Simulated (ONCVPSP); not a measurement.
## Run report: Pt, pseudopotential generation

Platinum (Pt, Z = 78), core [Xe] 4f14, reference valence 5d9 6s0.5 (an ion of charge +0.5), valence charge 10. Level asked for: ONCV potential, LDA (Perdew-Wang 92), fully relativistic, made with ONCVPSP 4.0.1.

The input:
```
# ATOM AND REFERENCE CONFIGURATION
# atsym  z   nc   nv     iexc    psfile
  Pt 78.00   12    2  -001012      upf
#
#   n    l    f
    1    0    2.00
    2    0    2.00
    2    1    6.00
    3    0    2.00
    3    1    6.00
    3    2   10.00
    4    0    2.00
    4    1    6.00
    4    2   10.00
    4    3   14.00
    5    0    2.00
    5    1    6.00
    5    2    9.00
    6    0    0.50
#
# PSEUDOPOTENTIAL AND OPTIMIZATION
# lmax
    2
#
#   l,   rc,      ep,       ncon, nbas, qcut
    0    2.15    0.00    4    7    3.00
    1    2.20    0.31    5    8    3.10
    2    1.85    0.00    5   10    8.40
#
# LOCAL POTENTIAL
# lloc, lpopt,  rc(5),   dvloc0
    4    5    1.25    0.00
#
# VANDERBILT-KLEINMAN-BYLANDER PROJECTORs
# l, nproj, debl
    0    2    3.10
    1    2    4.00
    2    2    2.80
#
# MODEL CORE CHARGE
# icmod, fcfact, rcfact
    1    0.25    0.00
#
# LOG DERIVATIVE ANALYSIS
# epsh1, epsh2, depsh
   -2.00    5.00    0.02
#
# OUTPUT GRID
# rlmax, drl
    6.00    0.01
#
# TEST CONFIGURATIONS
# ncnf
    4
# nvcnf
#   n    l    f
    2
    5    2    9.00
    6    0    1.00
#
    2
    5    2    9.00
    6    0    0.00
#
    2
    5    2    8.00
    6    0    0.00
#
    2
    5    2   10.00
    6    0    0.00
#
```

Hardware: 1 CPU thread, shared host.

Launched with:
```bash
oncvpspr.x < Pt.dat > Pt.out
```

Output (extracts):
```
ONCVPSP  (Optimized Norm-Conservinng Vanderbilt PSeudopotential)
relativistic version 4.0.1

#   n    l    f        energy (Ha)
    1    0    2.00    -2.8758281D+03
    2    0    2.00    -5.0498458D+02
    2    1    6.00    -4.2061968D+02    -4.8409951D+02
    3    0    2.00    -1.1870419D+02
    3    1    6.00    -9.5368806D+01    -1.0931995D+02
    3    2   10.00    -7.6698670D+01    -7.9707635D+01
    4    0    2.00    -2.5596970D+01
    4    1    6.00    -1.8286823D+01    -2.1618606D+01
    4    2   10.00    -1.1143628D+01    -1.1763150D+01
    4    3   14.00    -2.6733492D+00    -2.8004182D+00
    5    0    2.00    -3.8934972D+00
    5    1    6.00    -2.0656051D+00    -2.6202325D+00
    5    2    9.00    -3.6150839D-01    -4.1144645D-01
    6    0    0.50    -3.4975840D-01

Reference configufation results
  iterations    27
  all-electron total energy (Ha)   -1.84362894D+04

Begin loop to  construct optimized pseudo wave functions
and semi-local pseudopoentials for all angular momenta

   Wellstate for l =  0  n =  8 kap= -1
     eigenvalue =   2.7502
     asymptotic potential =   3.2502
     half-point radius =  3.6418

Calculating optimized projector #   1

 for l=   0

    Fraction of norm inside rc  0.273385
    Optimizing pswf for qcut=   3.00 a_B^-1,  ecut=   4.49 Ha
    Residual kinetic energy error=  8.56D-04 Ha
 ERROR pspot:  first pseudo wave function has node,          program will stop
 ERROR pspot: try changing psp parameters for this l
```

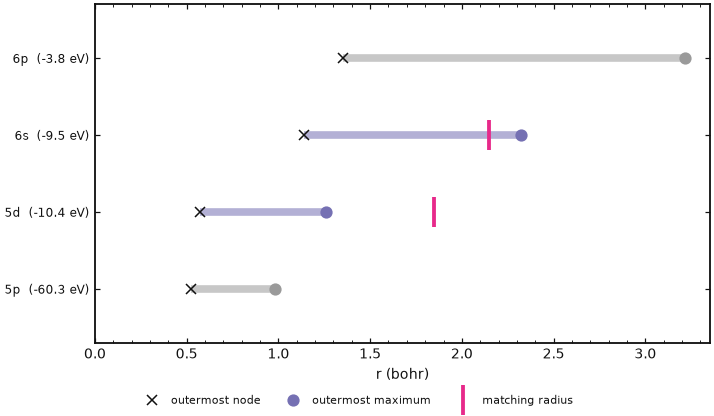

Fig. 1: Outer shells of the all-electron reference atom: each bar runs from the outermost node (or the nucleus) to the outermost maximum of u(r); the tick is the radius chosen for the pseudo-wave. Shells without a tick have no pseudo-wave of their own. Levels, nodes and maxima are from ld1.x, scalar-relativistic.

- Radii against the shells: 5d: 1.85 bohr, outside the maximum; 6s: 2.15 bohr, between node and maximum.

What the run reported:

```tsv
quantity	value
outcome	ended with an error
```

Diagnosis:

The generator stopped with the message “ERROR pspot: first pseudo wave function has node, program will stop”. In words: the optimised pseudo-wave of the first projector has a node, so the radial equation cannot be inverted for a potential. It was at work on the s channel when it stopped.

Time and hardware: the ONCVPSP run behind this lasted 0.48 s of wall time on one thread (processor not recorded).
